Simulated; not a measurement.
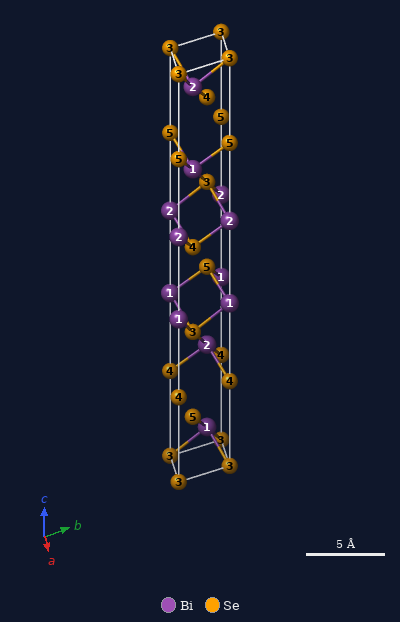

Fig. 1: The input geometry (ball-and-stick view of the cell 3 times as large as that of the calculation, set on its symmetry axes, seen at an oblique angle; atoms are numbered from 1 in the order of the input). An atom can appear more than once, as a periodic image. Near neighbours in the periodic cell (some may lie outside the picture): Bi has 6 Se at 2.94 to 3.04 Å; Se has 6 Bi at 3.04 Å; Se has 3 Bi at 2.94 Å.

# Run report: Bi2Se3, geometry relaxation (part 1 of 2)

The run: geometry relaxation of Bi2Se3 (R-3m, 5 atoms in the cell). Method and program: DFT PBE+D3(BJ), scalar-relativistic, plane waves, PAW, no spin polarisation.

The structure was built on a prototype by a generator; it need not be a known phase. Figures and captions count atoms from 1; the log counts them from 0 in places.

## Input file
```yaml
crystal:
  lattice:
    - [2.0664066107, 1.193040413, 9.5924512478]
    - [-2.0664066107, 1.193040413, 9.5924512478]
    - [0.0, -2.3860808258, 9.5924512478]
  atoms:
    - { symbol: Bi, position: [0.399, 0.399, 0.399] }
    - { symbol: Bi, position: [0.601, 0.601, 0.601] }
    - { symbol: Se, position: [0.0, 0.0, 0.0] }
    - { symbol: Se, position: [0.208, 0.208, 0.208] }
    - { symbol: Se, position: [0.792, 0.792, 0.792] }
basis:
  ecutwfc: 420
kpoints:
  mp_grid: { grid: [6, 6, 6] }
hamiltonian:
  xc: pbe
  dispersion: d3bj
scf:
  occupations: { method: gaussian, width: 0.1 }
output:
  forces: true
  stress: true
  eigenvalues: true
relax:
  adjacent_minimum: "off"
  f_tol: 0.05
  max_steps: 80
  cell: { stress_tol: 0.5 }
```

Hardware: 8 threads of Arm Neoverse V2, 24 GiB of memory available, shared host.

Launched with:
```bash
dft run input.yaml --threads 8 --pin off --max-ram 15360MiB --backend cpu --events-out ev --progress --plain --runs-dir out
```

## Log
```
basis.fft_grid_basis auto: the FFT boxes are laid along the combinations [[1, 0, -1], [0, 1, -1], [0, 0, 1]] of the cell's own vectors, 4.133, 4.133 and 9.885 Å long. The dense box has 30×30×72 points. Along the cell's own vectors, as sized, it would have 72×72×72, 5.76 times as many. Of the 12 symmetry operations that the crystal satisfies within crystal.symmetry.tolerance (time reversal apart; of a slab, those that keep its plane) the dense box along the cell's own vectors carries 12, and the one as laid loses 8 of those. basis.fft_grid_basis: typed keeps the cell's own vectors: state it where this run's energies or levels are differenced outside the engine with another run's, or held beside a run that keeps those vectors.
Engine: dft, aarch64-unknown-linux-gnu
Pseudopotentials: kind: paw
Pseudopotential: Bi, paw, valence charge 15, recommended cutoff 420 eV (normal), Bi.paw
Pseudopotential: Se, paw, valence charge 16, recommended cutoff 420 eV (normal), Se.paw
Functional definition: PBE
  parameter kappa = 0.804
  parameter beta = 0.06672455060314922
  exchange = pbe_x(kappa = kappa, mu = beta*pi^2/3)
  correlation = pbe_c(beta = beta)
Crystal: 5 atoms, lattice volume = 141.890 Å³
Basis set: ecut = 420 eV, 2757 PW (Γ), FFT grids on a1−a3, a2−a3, a3, exchange–correlation on 60×60×144 points (8 copies of the dense FFT grid, shifted against one another)
Bands: 47, of which v1, the nominal top of the filled ones, is band 39 counted from 1 (38 counted from 0)
Symmetry: 12 space group operations
Space group: R-3m (ITA 166), of the structure as read, at distance tolerance 5.2e-5 Å
k-points: 32 of 216
Non-local potential: Bi, projectors of the file, l = 0: 2, l = 1: 2, l = 2: 2, l = 3: 2
Non-local potential: Se, projectors of the file, l = 0: 2, l = 1: 2, l = 2: 3, l = 3: 1
PAW form: soft (Blöchl's): semilocal exchange-correlation on the pseudo side does not see the compensation charge
PAW one-centre angular grid: Bi, 590 points (default); XC on 64 Gauss nodes
PAW one-centre angular grid: Se, 590 points (default); XC on 64 Gauss nodes
Initial density: superposition of atomic densities (neutral atoms: chi_scale 0, normalization atom), corrected by the library's trained network
Initial wavefunctions: pseudopotential atomic-orbital guess
Functional: x = pbe(κ = 0.804, μ = 0.2195149727645171), c = pbe(β = 0.06672455060314922)
SCF iter   1: F=—  HF=-41204.104305 eV  |F-HF|=—  |Δ(HF+E_count)|=         —  Δρ=1.17e-3  dr2=6.32e-3  ethr=1.77e-3  ⟨swp⟩=8.3  Hψ=6027  notcnv=0
preconditioner: auto → Resta (q_TF=auto, 2.469 Å⁻¹)  ε∞=4.2  [insulator: Δε(μ)=0.168 eV  Ē_g=9.216 eV  σ=0.100 eV  W_gap=0.77  n_scr=36 (ndim 8)  ℏωp=16.5 eV  f_vac=0.025  D(μ)=0.05/eV (n_scr^D=0)  ε∞_Penn≈4.2]
SCF iter   2: F=—  HF=-41204.102376 eV  |F-HF|=—  |Δ(HF+E_count)|=   1.93e-3  Δρ=6.48e-4  dr2=1.14e-3  ethr=8.10e-6  ⟨swp⟩=2.0  Hψ=2515  notcnv=0
SCF iter   3: F=—  HF=-41204.102383 eV  |F-HF|=—  |Δ(HF+E_count)|=   6.96e-6  Δρ=3.47e-4  dr2=1.63e-4  ethr=1.46e-6  ⟨swp⟩=1.7  Hψ=1554  notcnv=0
SCF iter   4: F=—  HF=-41204.102535 eV  |F-HF|=—  |Δ(HF+E_count)|=   1.52e-4  Δρ=1.38e-4  dr2=4.49e-5  ethr=2.09e-7  ⟨swp⟩=2.2  Hψ=2640  notcnv=0
SCF iter   5: F=—  HF=-41204.102552 eV  |F-HF|=—  |Δ(HF+E_count)|=   1.73e-5  Δρ=5.40e-5  dr2=4.32e-6  ethr=5.75e-8  ⟨swp⟩=2.0  Hψ=2701  notcnv=0
SCF iter   6: F=—  HF=-41204.102554 eV  |F-HF|=—  |Δ(HF+E_count)|=   1.96e-6  Δρ=1.44e-5  dr2=2.94e-7  ethr=5.53e-9  ⟨swp⟩=2.0  Hψ=2221  notcnv=0
SCF iter   7: F=-41204.102554 eV  HF=-41204.102554 eV  |F-HF|=6.81e-9  |Δ(HF+E_count)|=   1.40e-7  Δρ=8.18e-6  dr2=9.17e-8  ethr=1.28e-10  ⟨swp⟩=9.7  Hψ=7089  notcnv=0
SCF 1 converged in 7 iterations: F = -41204.102554 eV  dr2 = 9.17e-8
  greatest PAW one-centre occupation: 1.000 electrons in one spin orbital (limit 2), on the Se atom at site 4 (counted from 0), in its partial waves of l = 2
relax step   1: F+E_penalty+E_count = -41204.10255445 eV  Δ(F+E_penalty+E_count) = +0.000e0 eV  max|allowed force component| = 9.483e-1 eV/Å  Δτ_max = 0.0000 Å  P = -1.718 GPa  Ω = 141.890 Å³  (7 SCF iters, dr2 threshold 1.00e-7 eV, accepted)
Crystal: 5 atoms, lattice volume = 137.636 Å³
Basis set: ecut = 420 eV, 2629 PW (Γ), FFT grids on a1−a3, a2−a3, a3, exchange–correlation on 60×60×144 points (8 copies of the dense FFT grid, shifted against one another)
Initial density: handed on by an earlier stage of this run
Initial wavefunctions: those handed on with the density
iter 1 solved again at ethr=1.73e-4 eV; its pass at ethr=3.10e-3 eV (dr2=1.35e-1 eV) is discarded
SCF iter   1: F=—  HF=-41204.013070 eV  |F-HF|=—  |Δ(HF+E_count)|=         —  Δρ=9.48e-3  dr2=1.35e-1  ethr=1.73e-4  ⟨swp⟩=1.9  Hψ=7432  notcnv=0
preconditioner: auto → Resta (q_TF=auto, 2.482 Å⁻¹)  ε∞=4.1  [insulator: Δε(μ)=0.305 eV  Ē_g=9.569 eV  σ=0.100 eV  W_gap=0.97  n_scr=36 (ndim 8)  ℏωp=16.7 eV  f_vac=0.021  D(μ)=0.01/eV (n_scr^D=0)  ε∞_Penn≈4.1]
SCF iter   2: F=—  HF=-41203.980488 eV  |F-HF|=—  |Δ(HF+E_count)|=   3.26e-2  Δρ=4.70e-3  dr2=3.91e-2  ethr=1.73e-4  ⟨swp⟩=2.8  Hψ=2312  notcnv=0
SCF iter   3: F=—  HF=-41203.972368 eV  |F-HF|=—  |Δ(HF+E_count)|=   8.12e-3  Δρ=1.50e-3  dr2=6.30e-3  ethr=5.01e-5  ⟨swp⟩=2.9  Hψ=2795  notcnv=0
SCF iter   4: F=—  HF=-41203.972115 eV  |F-HF|=—  |Δ(HF+E_count)|=   2.53e-4  Δρ=6.20e-4  dr2=1.96e-3  ethr=8.08e-6  ⟨swp⟩=2.0  Hψ=2749  notcnv=0
SCF iter   5: F=—  HF=-41203.972120 eV  |F-HF|=—  |Δ(HF+E_count)|=   4.85e-6  Δρ=2.36e-4  dr2=1.01e-4  ethr=2.51e-6  ⟨swp⟩=1.4  Hψ=1743  notcnv=0
SCF iter   6: F=—  HF=-41203.972143 eV  |F-HF|=—  |Δ(HF+E_count)|=   2.35e-5  Δρ=9.12e-5  dr2=1.36e-5  ethr=1.30e-7  ⟨swp⟩=2.0  Hψ=2448  notcnv=0
SCF iter   7: F=—  HF=-41203.972162 eV  |F-HF|=—  |Δ(HF+E_count)|=   1.87e-5  Δρ=2.92e-5  dr2=1.42e-6  ethr=1.74e-8  ⟨swp⟩=2.0  Hψ=2431  notcnv=0
SCF iter   8: F=-41203.972165 eV  HF=-41203.972165 eV  |F-HF|=1.35e-7  |Δ(HF+E_count)|=   3.13e-6  Δρ=8.17e-6  dr2=1.33e-7  ethr=6.41e-10  ⟨swp⟩=7.5  Hψ=7129  notcnv=0
SCF 2 converged in 8 iterations: F = -41203.972165 eV  dr2 = 1.33e-7
relax step   2: F+E_penalty+E_count = -41203.97216542 eV  Δ(F+E_penalty+E_count) = +1.304e-1 eV  max|allowed force component| = 1.538e0 eV/Å  Δτ_max = 0.1892 Å  P = +3.029 GPa  Ω = 137.636 Å³  energy of the carried Pulay correction = +5.865e-4 eV  (8 SCF iters, dr2 threshold 5.00e-7 eV, rejected (line search))
Crystal: 5 atoms, lattice volume = 141.304 Å³
Basis set: ecut = 420 eV, 2731 PW (Γ), FFT grids on a1−a3, a2−a3, a3, exchange–correlation on 60×60×144 points (8 copies of the dense FFT grid, shifted against one another)
iter 1 solved again at ethr=5.77e-5 eV; its pass at ethr=3.10e-3 eV (dr2=4.50e-2 eV) is discarded
SCF iter   1: F=—  HF=-41204.228859 eV  |F-HF|=—  |Δ(HF+E_count)|=         —  Δρ=5.48e-3  dr2=4.53e-2  ethr=5.77e-5  ⟨swp⟩=1.9  Hψ=8398  notcnv=0
preconditioner: auto → Resta (q_TF=auto, 2.471 Å⁻¹)  ε∞=4.1  [insulator: Δε(μ)=0.117 eV  Ē_g=9.336 eV  σ=0.100 eV  W_gap=0.59  n_scr=36 (ndim 8)  ℏωp=16.5 eV  f_vac=0.034  D(μ)=0.07/eV (n_scr^D=0)  ε∞_Penn≈4.1]
SCF iter   2: F=—  HF=-41204.220917 eV  |F-HF|=—  |Δ(HF+E_count)|=   7.94e-3  Δρ=3.01e-3  dr2=1.42e-2  ethr=5.77e-5  ⟨swp⟩=1.0  Hψ=1504  notcnv=0
SCF iter   3: F=—  HF=-41204.219427 eV  |F-HF|=—  |Δ(HF+E_count)|=   1.49e-3  Δρ=5.85e-4  dr2=1.06e-3  ethr=1.82e-5  ⟨swp⟩=2.7  Hψ=2562  notcnv=0
SCF iter   4: F=—  HF=-41204.219492 eV  |F-HF|=—  |Δ(HF+E_count)|=   6.50e-5  Δρ=2.88e-4  dr2=1.77e-4  ethr=1.36e-6  ⟨swp⟩=2.0  Hψ=2753  notcnv=0
SCF iter   5: F=—  HF=-41204.219543 eV  |F-HF|=—  |Δ(HF+E_count)|=   5.03e-5  Δρ=1.15e-4  dr2=3.00e-5  ethr=2.27e-7  ⟨swp⟩=2.0  Hψ=2433  notcnv=0
SCF iter   6: F=—  HF=-41204.219542 eV  |F-HF|=—  |Δ(HF+E_count)|=   4.59e-7  Δρ=6.47e-5  dr2=2.81e-5  ethr=3.85e-8  ⟨swp⟩=2.2  Hψ=2594  notcnv=0
SCF iter   7: F=—  HF=-41204.219544 eV  |F-HF|=—  |Δ(HF+E_count)|=   2.39e-6  Δρ=1.83e-5  dr2=6.01e-7  ethr=3.60e-8  ⟨swp⟩=2.2  Hψ=1993  notcnv=0
SCF iter   8: F=—  HF=-41204.219554 eV  |F-HF|=—  |Δ(HF+E_count)|=   9.41e-6  Δρ=5.92e-6  dr2=6.78e-8  ethr=7.71e-10  ⟨swp⟩=2.0  Hψ=2673  notcnv=0
SCF iter   9: F=-41204.219554 eV  HF=-41204.219554 eV  |F-HF|=6.97e-9  |Δ(HF+E_count)|=   1.61e-7  Δρ=1.35e-6  dr2=3.81e-9  ethr=6.41e-12  ⟨swp⟩=4.2  Hψ=6597  notcnv=0
SCF 3 converged in 9 iterations: F = -41204.219554 eV  dr2 = 3.81e-9
relax step   3: F+E_penalty+E_count = -41204.21955402 eV  Δ(F+E_penalty+E_count) = -1.170e-1 eV  max|allowed force component| = 1.156e-2 eV/Å  Δτ_max = 0.0616 Å  P = -0.330 GPa  Ω = 141.304 Å³  energy of the carried Pulay correction = +7.974e-5 eV  (9 SCF iters, accepted)
Crystal: 5 atoms, lattice volume = 140.553 Å³
Basis set: ecut = 420 eV, 2719 PW (Γ), FFT grids on a1−a3, a2−a3, a3, exchange–correlation on 60×60×144 points (8 copies of the dense FFT grid, shifted against one another)
iter 1 solved again at ethr=1.76e-6 eV; its pass at ethr=3.10e-3 eV (dr2=1.37e-3 eV) is discarded
SCF iter   1: F=—  HF=-41204.223128 eV  |F-HF|=—  |Δ(HF+E_count)|=         —  Δρ=4.43e-4  dr2=1.45e-3  ethr=1.76e-6  ⟨swp⟩=2.1  Hψ=7086  notcnv=0
preconditioner: auto → Resta (q_TF=auto, 2.473 Å⁻¹)  ε∞=4.1  [insulator: Δε(μ)=0.126 eV  Ē_g=9.363 eV  σ=0.100 eV  W_gap=0.63  n_scr=36 (ndim 8)  ℏωp=16.6 eV  f_vac=0.027  D(μ)=0.07/eV (n_scr^D=0)  ε∞_Penn≈4.1]
SCF iter   2: F=—  HF=-41204.222971 eV  |F-HF|=—  |Δ(HF+E_count)|=   1.56e-4  Δρ=2.61e-4  dr2=2.24e-4  ethr=1.76e-6  ⟨swp⟩=2.0  Hψ=1681  notcnv=0
SCF iter   3: F=—  HF=-41204.222941 eV  |F-HF|=—  |Δ(HF+E_count)|=   3.01e-5  Δρ=1.41e-4  dr2=4.48e-5  ethr=2.87e-7  ⟨swp⟩=2.1  Hψ=2571  notcnv=0
SCF iter   4: F=—  HF=-41204.222943 eV  |F-HF|=—  |Δ(HF+E_count)|=   1.60e-6  Δρ=5.10e-5  dr2=5.69e-6  ethr=5.75e-8  ⟨swp⟩=2.8  Hψ=2697  notcnv=0
SCF iter   5: F=-41204.222944 eV  HF=-41204.222943 eV  |F-HF|=2.48e-7  |Δ(HF+E_count)|=   4.56e-7  Δρ=1.55e-5  dr2=4.00e-7  ethr=6.41e-10  ⟨swp⟩=4.6  Hψ=7272  notcnv=0
SCF 4 converged in 5 iterations: F = -41204.222944 eV  dr2 = 4.00e-7
relax step   4: F+E_penalty+E_count = -41204.22294363 eV  Δ(F+E_penalty+E_count) = -3.390e-3 eV  max|allowed force component| = 1.341e-2 eV/Å  Δτ_max = 0.0024 Å  P = -0.028 GPa  Ω = 140.553 Å³  energy of the carried Pulay correction = +1.824e-4 eV  (5 SCF iters, dr2 threshold 5.00e-7 eV, accepted)
Initial wavefunctions: pseudopotential atomic-orbital guess (no wavefunctions were taken with the density)
iter 1 solved again at ethr=1.86e-7 eV; its pass at ethr=3.10e-3 eV (dr2=1.45e-4 eV) is discarded
SCF iter   1: F=—  HF=-41204.222337 eV  |F-HF|=—  |Δ(HF+E_count)|=         —  Δρ=1.22e-4  dr2=8.86e-7  ethr=1.86e-7  ⟨swp⟩=3.1  Hψ=10150  notcnv=0
preconditioner: auto → Resta (q_TF=auto, 2.473 Å⁻¹)  ε∞=4.1  [insulator: Δε(μ)=0.137 eV  Ē_g=9.364 eV  σ=0.100 eV  W_gap=0.67  n_scr=36 (ndim 8)  ℏωp=16.6 eV  f_vac=0.028  D(μ)=0.07/eV (n_scr^D=0)  ε∞_Penn≈4.1]
SCF iter   2: F=—  HF=-41204.222637 eV  |F-HF|=—  |Δ(HF+E_count)|=   3.00e-4  Δρ=6.22e-5  dr2=2.98e-7  ethr=1.14e-9  ⟨swp⟩=2.5  Hψ=2482  notcnv=0
SCF iter   3: F=—  HF=-41204.222742 eV  |F-HF|=—  |Δ(HF+E_count)|=   1.04e-4  Δρ=4.26e-6  dr2=4.11e-8  ethr=3.82e-10  ⟨swp⟩=2.0  Hψ=2158  notcnv=0
SCF iter   4: F=—  HF=-41204.222741 eV  |F-HF|=—  |Δ(HF+E_count)|=   1.76e-7  Δρ=3.72e-6  dr2=1.11e-8  ethr=5.27e-11  ⟨swp⟩=2.0  Hψ=2753  notcnv=0
SCF iter   5: F=-41204.222742 eV  HF=-41204.222742 eV  |F-HF|=4.22e-8  |Δ(HF+E_count)|=   2.61e-7  Δρ=1.56e-6  dr2=4.08e-9  ethr=6.41e-12  ⟨swp⟩=5.7  Hψ=5738  notcnv=0
SCF 5 converged in 5 iterations: F = -41204.222742 eV  dr2 = 4.08e-9
relax step   5: F+E_penalty+E_count = -41204.22274175 eV  Δ(F+E_penalty+E_count) = +2.019e-4 eV  max|allowed force component| = 1.353e-2 eV/Å  Δτ_max = 0.0000 Å  P = -0.027 GPa  Ω = 140.553 Å³  stress off target by 8.46e-2 GPa  SCF on the basis re-selected at this cell (its energy is not comparable with the rows above)  (5 SCF iters)
```

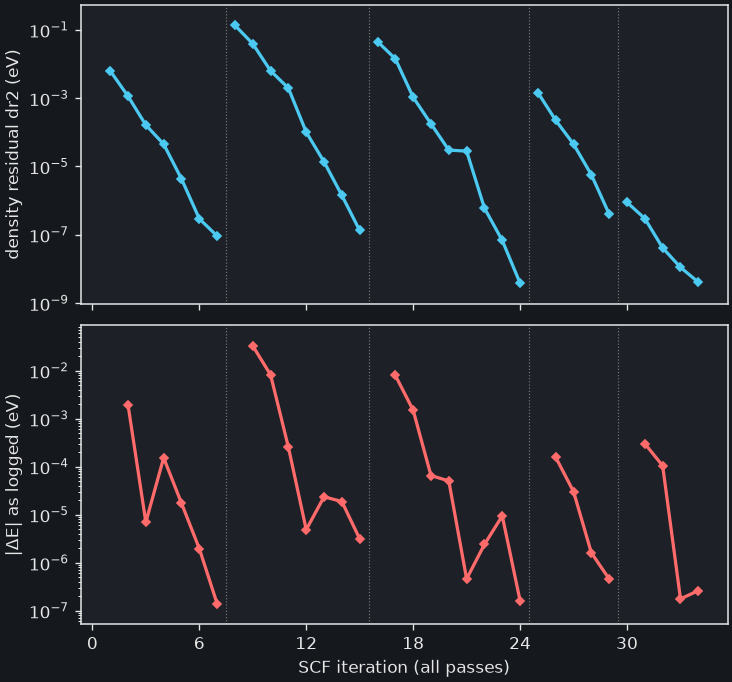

Fig. 2: Convergence of the self-consistent field: density residual dr2 and size of the energy change against the SCF iteration. The dotted lines part the SCF passes of the relaxation: geometry steps, rejected trials and re-solves on a re-selected basis. The 5 passes take 5 to 9 iterations each, 34 in all.

The PBE+D3(BJ) cell relaxation behind this (5 atoms in its input) needed 7.5 s (wall time) on 8 threads of Arm Neoverse V2. The machine was shared with other jobs. The program was a development build.
